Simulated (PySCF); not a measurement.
Run report: C$_{4}$H$_{8}$BNSi, excited-state calculation

C$_{4}$H$_{8}$BNSi, SMILES B[SiH2]n1cccc1, computed with TDDFT PBE0/def2-SVPD, vertical, gas phase, core orbitals frozen in the response (PySCF 2.14.0).

The geometry comes from this level: GFN2-xTB.

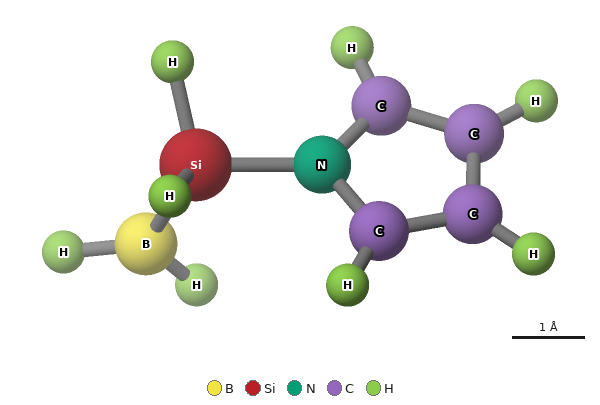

Fig. 1: The structure as given in the input (ball-and-stick view, seen at a tilt).

Input
```
{"job": {"kind": "uv", "xc": "PBE0", "basis": "def2-SVPD", "nstates": 6, "ntriplets": 2}, "charge": 0, "multiplicity": 1}
B     -2.636771     0.735706    -0.525814
Si    -1.510068    -0.819882    -0.133215
N      0.185111    -0.375463     0.079225
C      1.113662    -0.233540    -0.914404
C      2.266725     0.273728    -0.396070
C      2.043078     0.463692     0.987112
C      0.765793     0.061750     1.237428
H     -2.198709     1.817808    -0.600584
H     -3.787464     0.617514    -0.696730
H     -1.443503    -1.850656    -1.186454
H     -1.815470    -1.536077     1.119863
H      0.875924    -0.517362    -1.921194
H      3.172650     0.484052    -0.930627
H      2.747611     0.844735     1.700629
H      0.217018     0.041984     2.158921
```

The first line tells a small driver script what to run in PySCF; the rest is the geometry in Å.

Command:
```bash
OMP_NUM_THREADS=1 python <driver script> task.json out
```

Log
```
coarse grid: 13080 points
cycle   1  E = -525.5193371778  dE =  9.920e-01  |g| = 3.769e-01  |ddm| = 7.426e+00
cycle   2  E = -525.4908270682  dE =  2.851e-02  |g| = 5.002e-01  |ddm| = 1.981e+00
cycle   3  E = -525.5603511933  dE = -6.952e-02  |g| = 7.001e-02  |ddm| = 1.030e+00
cycle   4  E = -525.5610780157  dE = -7.268e-04  |g| = 4.925e-02  |ddm| = 2.198e-01
cycle   5  E = -525.5616532431  dE = -5.752e-04  |g| = 6.129e-03  |ddm| = 8.897e-02
cycle   6  E = -525.5616622453  dE = -9.002e-06  |g| = 2.153e-03  |ddm| = 1.745e-02
final grid: 121936 points
cycle   7  E = -525.6295338806  dE = -2.765e-05  |g| = 7.280e-03  |ddm| = 1.196e-01
cycle   8  E = -525.6295248276  dE =  9.053e-06  |g| = 9.782e-03  |ddm| = 2.744e-02
cycle   9  E = -525.6295473730  dE = -2.255e-05  |g| = 9.434e-04  |ddm| = 1.495e-02
cycle  10  E = -525.6295475596  dE = -1.866e-07  |g| = 3.867e-04  |ddm| = 2.166e-03
cycle  11  E = -525.6295475953  dE = -3.569e-08  |g| = 7.618e-05  |ddm| = 8.659e-04
cycle  12  E = -525.6295475968  dE = -1.487e-09  |g| = 3.078e-05  |ddm| = 2.316e-04
cycle  13  E = -525.6295475970  dE = -2.379e-10  |g| = 5.642e-06  |ddm| = 7.869e-05
```

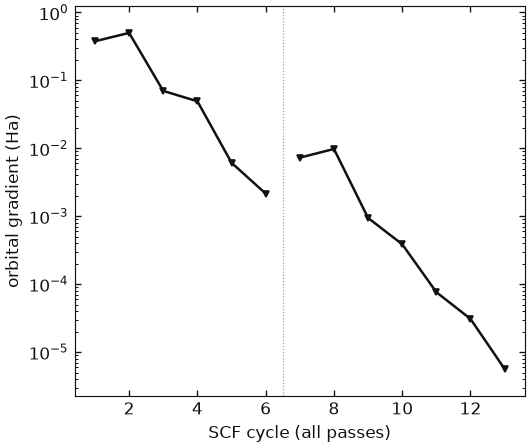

Fig. 2: Convergence of the self-consistent field: orbital gradient against the SCF cycle. The dotted line marks the change from a coarse to the final integration grid. The first 6 cycles use a coarse grid, the final grid takes over at cycle 7, and the field converges after 13 cycles in all.

```
converged SCF energy = -525.6295475970

Static polarisability (au): isotropic 93.406, principal 76.198 86.527 117.494

Singlet excitations
state   eV       nm        f      main configurations
  1   2.4396    508.2   0.02058   H->L 1.00
  2   3.0491    406.6   0.00009   H-1->L 0.98
  3   4.6893    264.4   0.00279   H-2->L 0.95
  4   5.3456    231.9   0.00044   H->L+1 0.97
  5   5.4438    227.8   0.00055   H-4->L 0.82, H-5->L 0.10
  6   6.0078    206.4   0.01092   H->L+2 0.95

Triplet excitations (Tamm-Dancoff, eV): 2.3445 2.7020
```

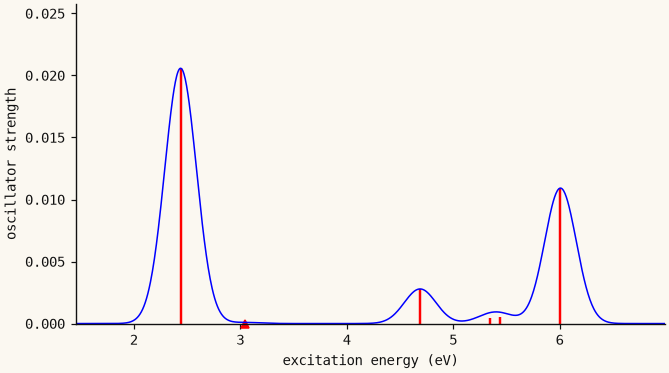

Fig. 3: Computed excitations as sticks (degenerate states added up, dark ones marked on the axis), with a Gaussian envelope of 0.35 eV full width at half maximum, scaled to the tallest. Of the 6 states the lowest lies at 2.44 eV (f = 0.021); the strongest line is at 2.44 eV, or 508 nm (f = 0.021).

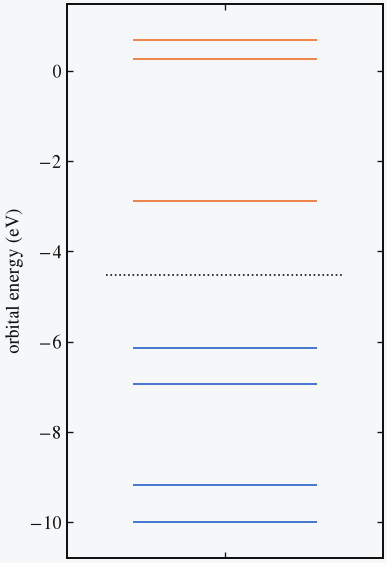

Fig. 4: Orbital energies near the frontier; the dotted line parts filled from empty levels, and levels within 0.02 eV of each other stand side by side. Highest filled −6.15 eV, lowest empty −2.88 eV, 3.27 eV apart.

Summary

| quantity | value |
| --- | --- |
| outcome | converged |
| total energy | −525.629548 hartree |
| HOMO | −6.15 eV |
| LUMO | −2.88 eV |
| dipole moment | 1.90 D |
| mean polarisability | 93.41 a.u. |
| lowest singlet excitation | 2.44 eV |
| hardware | 1 CPU thread, shared host |
| wall time | 24 s |
| peak memory | 0.82 GiB |

Hardware: one thread of Intel Xeon Platinum 8488C. The machine was shared with other jobs.
